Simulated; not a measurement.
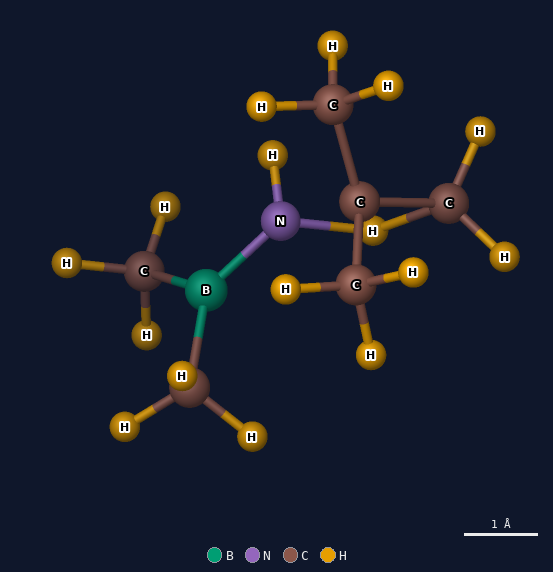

C$_{6}$H$_{16}$BN (coarse preliminary run), before the saddle-point search. Style: ball-and-stick. Shown from a free direction.

The reaction that was planned forms N2–H7 and breaks N2–C3, C6–H7 (atoms numbered from 1 in input order).

Level of theory: RKS PBE0-D4/def2-SVP.

Input file:
```yaml
crystal:
  periodic: [false, false, false]
  atoms:
    - {symbol: B, position_ang: [0.724588, 1.118195, 0.824049]}
    - {symbol: N, position_ang: [-0.425292, 0.519308, 0.223784]}
    - {symbol: C, position_ang: [-0.740920, -0.859843, -0.710056]}
    - {symbol: C, position_ang: [0.488733, -1.727196, -0.801410]}
    - {symbol: C, position_ang: [-1.230908, -0.374373, -2.056162]}
    - {symbol: C, position_ang: [-1.797813, -1.387001, 0.256588]}
    - {symbol: H, position_ang: [-1.259529, -0.297979, 0.925609]}
    - {symbol: C, position_ang: [2.128199, 0.399857, 0.939414]}
    - {symbol: C, position_ang: [0.518208, 2.526511, 1.516678]}
    - {symbol: H, position_ang: [-1.183725, 1.165716, 0.019722]}
    - {symbol: H, position_ang: [0.859478, -2.013903, 0.191413]}
    - {symbol: H, position_ang: [0.204980, -2.651685, -1.328907]}
    - {symbol: H, position_ang: [1.301875, -1.247383, -1.364088]}
    - {symbol: H, position_ang: [-0.443658, 0.146627, -2.622228]}
    - {symbol: H, position_ang: [-2.098173, 0.297322, -1.958973]}
    - {symbol: H, position_ang: [-1.559545, -1.245302, -2.645112]}
    - {symbol: H, position_ang: [-2.835946, -1.258997, -0.082502]}
    - {symbol: H, position_ang: [-1.612218, -2.403403, 0.627847]}
    - {symbol: H, position_ang: [2.052731, -0.466920, 1.619451]}
    - {symbol: H, position_ang: [2.505785, 0.008805, -0.016844]}
    - {symbol: H, position_ang: [2.891763, 1.070864, 1.360112]}
    - {symbol: H, position_ang: [0.856844, 2.499084, 2.566472]}
    - {symbol: H, position_ang: [1.167414, 3.268455, 1.017535]}
    - {symbol: H, position_ang: [-0.512870, 2.913042, 1.497708]}
basis:
  gaussian: {orbitals: def2-SVP}
hamiltonian: {xc: pbe0, dispersion: d4}
saddle:
  f_tol: 0.03
  max_steps: 150
  mode_guess:
    - [0.0000, 0.0000, 0.0000]
    - [-0.4261, 0.2137, 1.0660]
    - [-0.1862, -0.8136, -0.5509]
    - [0.0000, 0.0000, 0.0000]
    - [0.0000, 0.0000, 0.0000]
    - [-0.3881, -0.7853, -0.4824]
    - [1.0004, 1.3851, -0.0327]
    - [0.0000, 0.0000, 0.0000]
    - [0.0000, 0.0000, 0.0000]
    - [0.0000, 0.0000, 0.0000]
    - [0.0000, 0.0000, 0.0000]
    - [0.0000, 0.0000, 0.0000]
    - [0.0000, 0.0000, 0.0000]
    - [0.0000, 0.0000, 0.0000]
    - [0.0000, 0.0000, 0.0000]
    - [0.0000, 0.0000, 0.0000]
    - [0.0000, 0.0000, 0.0000]
    - [0.0000, 0.0000, 0.0000]
    - [0.0000, 0.0000, 0.0000]
    - [0.0000, 0.0000, 0.0000]
    - [0.0000, 0.0000, 0.0000]
    - [0.0000, 0.0000, 0.0000]
    - [0.0000, 0.0000, 0.0000]
    - [0.0000, 0.0000, 0.0000]
```

**Where does the saddle-point search end?**

The search converged after 67 steps with a largest force component of 0.0053 eV/Å and a curvature of −31.74 eV/Å² along the mode that it followed. The atom that moves furthest after the best rigid fit is H21 (1.41 Å). By element the largest moves are H 1.41 Å, C 0.75 Å, N 0.25 Å, B 0.15 Å. Some distances before and after: N2–C3 1.695 → 2.129 Å, C3–C6 1.526 → 1.424 Å, N2–H7 1.363 → 1.412 Å, C6–H7 1.387 → 1.349 Å. Bond angles that change, for instance: H7–C6–H18 119.9° → 111.5°, C4–C3–C6 113.9° → 120.7°, H7–C6–H17 115.1° → 110.0°. Among other motions, groups turn about B1–C8 by about 40°.

Final geometry:

```xyz
24

B     0.6611    1.2057    0.9255
N    -0.4233    0.7497    0.1312
C    -0.7960   -1.0974   -0.8599
C     0.5903   -1.5230   -1.2099
C    -1.6184   -0.5243   -1.9680
C    -1.4598   -1.6459    0.2739
H    -1.1057   -0.3888    0.6113
C     1.7162    0.1705    1.5201
C     0.8535    2.7444    1.2769
H    -1.0147    1.4964   -0.2389
H     1.1839   -1.7572   -0.3195
H     0.4954   -2.4522   -1.8011
H     1.1173   -0.7752   -1.8158
H    -1.0527    0.1863   -2.5844
H    -2.5289   -0.0420   -1.5872
H    -1.9369   -1.3665   -2.6080
H    -2.5499   -1.7305    0.2388
H    -0.9272   -2.3875    0.8757
H     1.2989   -0.8288    1.7197
H     2.5419    0.0375    0.7964
H     2.1812    0.5369    2.4492
H     0.7276    2.8988    2.3638
H     1.8858    3.0681    1.0531
H     0.1602    3.4248    0.7570
```

The end point in the same view:

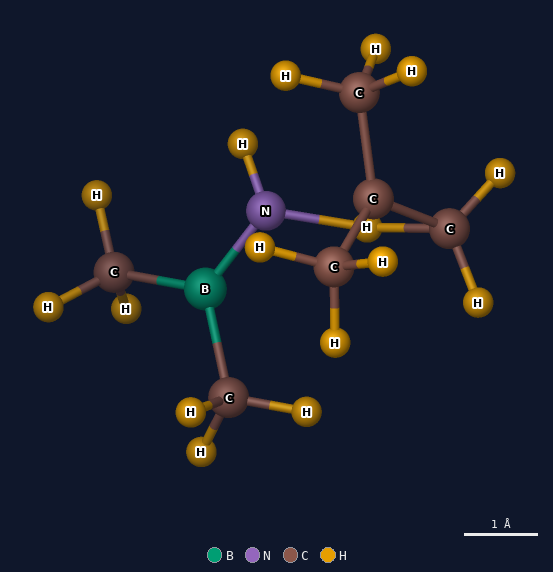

Timing: the run behind this (24 atoms in its input) took 4.8 min of wall time on one NVIDIA H100 GPU, with 6 threads (processor not recorded). The GPU was shared, so the time is rough. The program was a development build.
